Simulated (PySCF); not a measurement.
**Excited-state calculation of C$_{4}$H$_{8}$ClFO**

C$_{4}$H$_{8}$ClFO, SMILES FCOCCCCl, computed with TDDFT LDA/6-311+G(2d,p), vertical, gas phase, core orbitals frozen in the response (PySCF 2.14.0).

The geometry comes from this level: GFN2-xTB. It belongs to a series of runs on one base structure; here: LDA/6-311+G(2d,p); 3 states; guess vsap; level_shift 0.3.

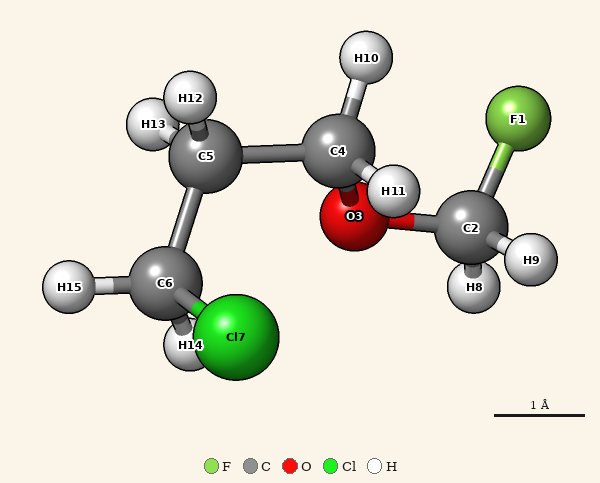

*The structure as given in the input (ball-and-stick view, seen at a tilt; atoms are numbered from 1 in the order of the input).*

Bond lengths as drawn: C–C 1.52 Å, C–Cl 1.79 Å, C–F 1.38 Å, C–H 1.09 to 1.10 Å and C–O 1.36 to 1.43 Å.

The input
```
{"job": {"kind": "uv", "xc": "LDA", "basis": "6-311+G(2d,p)", "nstates": 3, "ntriplets": 5, "tda": false, "scf": {"guess": "vsap", "level_shift": 0.3}}, "charge": 0, "multiplicity": 1}
F      3.090289     0.042986    -0.454191
C      2.053712    -0.852617    -0.624807
O      0.861745    -0.213508    -0.773861
C      0.392246     0.441887     0.402775
C     -0.999849     0.993411     0.121887
C     -2.009390    -0.112550    -0.136279
Cl    -2.284504    -1.085734     1.335069
H      2.261118    -1.404356    -1.547941
H      2.087968    -1.512625     0.259680
H      1.074673     1.258116     0.668359
H      0.358655    -0.275646     1.234189
H     -1.316919     1.603947     0.968011
H     -0.952924     1.620955    -0.769570
H     -1.643974    -0.793093    -0.904048
H     -2.977258     0.296816    -0.423025
```

The first line tells a small driver script what to run in PySCF; the rest is the geometry in Å.

Launched with:
```bash
OMP_NUM_THREADS=1 python <driver script> task.json out
```

Log
```
final grid: 122368 points
cycle   1  E = -786.6026745831  dE =  6.001e-02  |g| = 2.893e+00  |ddm| = 8.989e+00
cycle   2  E = -785.6027309094  dE =  9.999e-01  |g| = 3.916e+00  |ddm| = 8.762e+00
cycle   3  E = -788.1104336211  dE = -2.508e+00  |g| = 1.249e+00  |ddm| = 2.014e+00
cycle   4  E = -788.4660686618  dE = -3.556e-01  |g| = 4.700e-01  |ddm| = 9.917e-01
cycle   5  E = -788.5101553068  dE = -4.409e-02  |g| = 9.629e-02  |ddm| = 5.137e-01
cycle   6  E = -788.5126955039  dE = -2.540e-03  |g| = 3.624e-02  |ddm| = 1.951e-01
cycle   7  E = -788.5130538803  dE = -3.584e-04  |g| = 8.983e-03  |ddm| = 7.712e-02
cycle   8  E = -788.5130865245  dE = -3.264e-05  |g| = 5.634e-03  |ddm| = 3.725e-02
cycle   9  E = -788.5130949859  dE = -8.461e-06  |g| = 1.718e-03  |ddm| = 1.977e-02
cycle  10  E = -788.5130963172  dE = -1.331e-06  |g| = 7.788e-04  |ddm| = 1.002e-02
cycle  11  E = -788.5130965996  dE = -2.824e-07  |g| = 3.127e-04  |ddm| = 4.868e-03
cycle  12  E = -788.5130966554  dE = -5.588e-08  |g| = 1.357e-04  |ddm| = 2.424e-03
cycle  13  E = -788.5130966681  dE = -1.268e-08  |g| = 5.684e-05  |ddm| = 1.158e-03
cycle  14  E = -788.5130966708  dE = -2.671e-09  |g| = 2.991e-05  |ddm| = 5.614e-04
cycle  15  E = -788.5130966714  dE = -6.189e-10  |g| = 1.536e-05  |ddm| = 2.731e-04
level shift removed, Fock matrix diagonalised once more
converged SCF energy = -788.5130966714

Static polarisability (au): isotropic 70.761, principal 62.238 69.188 80.858

Singlet excitations
state   eV       nm        f      main configurations
  1   6.3795    194.3   0.00074   H->L 0.91
  2   6.7103    184.8   0.00206   H->L+1 0.98
  3   6.8208    181.8   0.00195   H-1->L 0.63, H-2->L 0.22

Triplet excitations (Tamm-Dancoff, eV): 6.2002 6.3583 6.5011 6.6537 6.9004
```

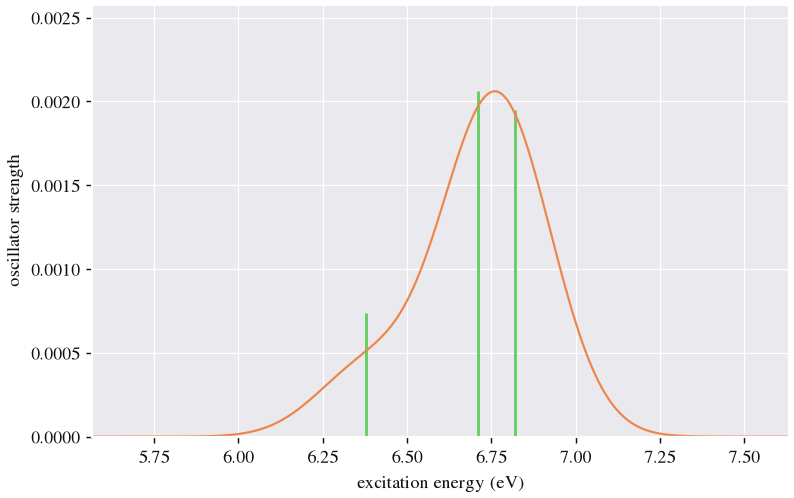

*Computed excitations as sticks (degenerate states added up, dark ones marked on the axis), with a Gaussian envelope of 0.35 eV full width at half maximum, scaled to the tallest.*

Of the 3 states the lowest lies at 6.38 eV (f = 0.001); the strongest line is at 6.71 eV, or 185 nm (f = 0.002).

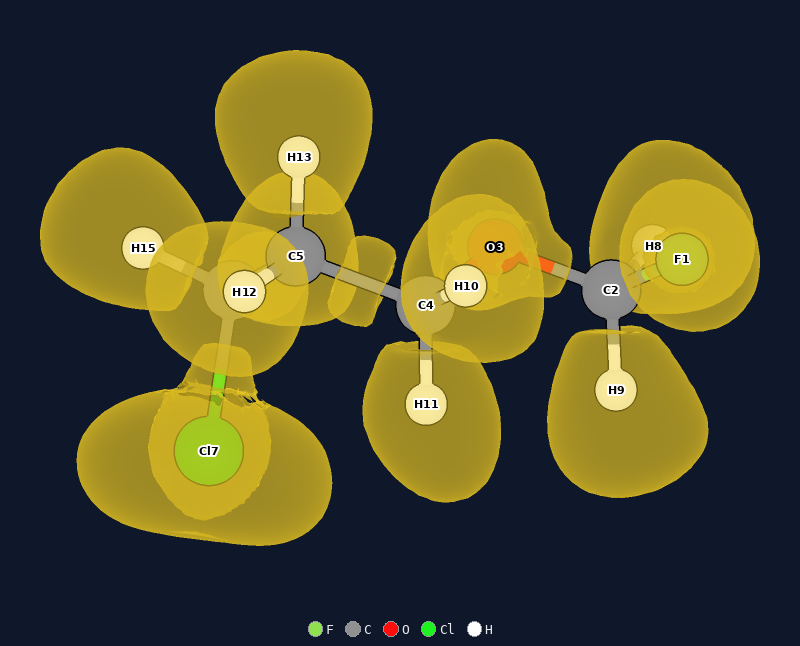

*Isosurface of the electron localisation function at 0.75 (yellow), seen from the side. Core shells and regions of very low density are left out.*

Values along the shortest contacts: C–O (1.36 Å): the ELF peaks at about 0.90 between the atoms, which marks a polar covalent bond.

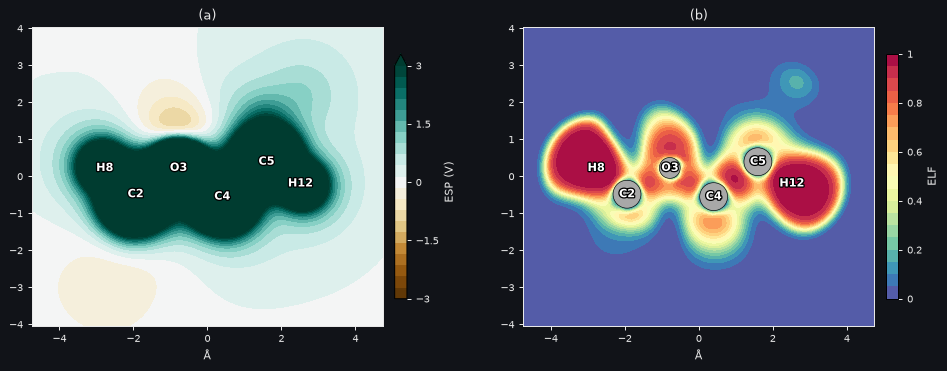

*(a) electrostatic potential; (b) electron localisation function on the plane of atoms C4, C5 and H12. Grey discs, where drawn, cover atomic cores.*

Atoms in the plane: C, O and H.

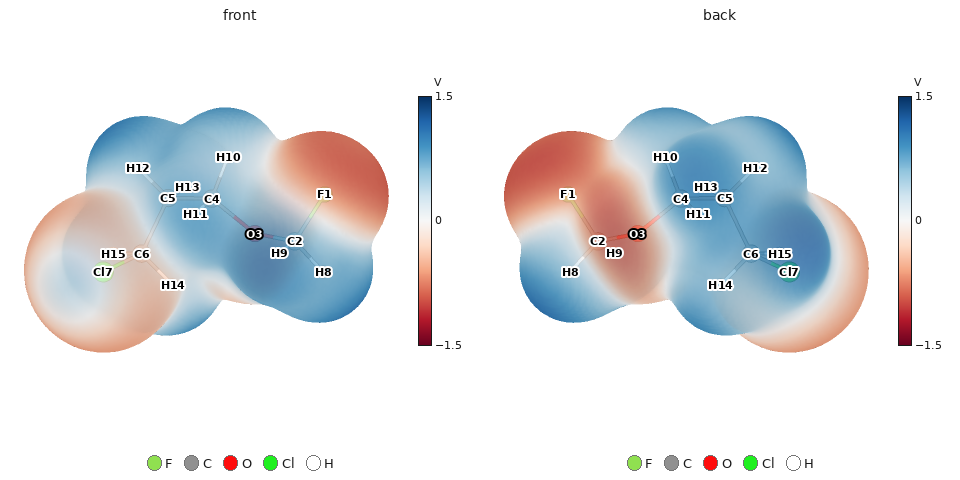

*The molecular electrostatic potential painted on the density surface at 0.002 e/bohr³, seen at a tilt and from behind; the colour scale runs from red (negative) to blue (positive).*

Its dipole moment is 0.95 D.

Key numbers

| quantity | value |
| --- | --- |
| outcome | converged |
| total energy | −788.513097 hartree |
| HOMO | −7.02 eV |
| LUMO | −0.70 eV |
| dipole moment | 0.95 D |
| mean polarisability | 70.76 a.u. |
| lowest singlet excitation | 6.38 eV |
| hardware | 1 CPU thread, shared host |
| wall time | 47 s |
| peak memory | 0.79 GiB |

Notes

Settings chosen away from the usual ones: LDA/6-311+G(2d,p); 3 states; guess vsap; level_shift 0.3.

Hardware: one thread of Arm Neoverse V1. The machine was shared with other jobs.
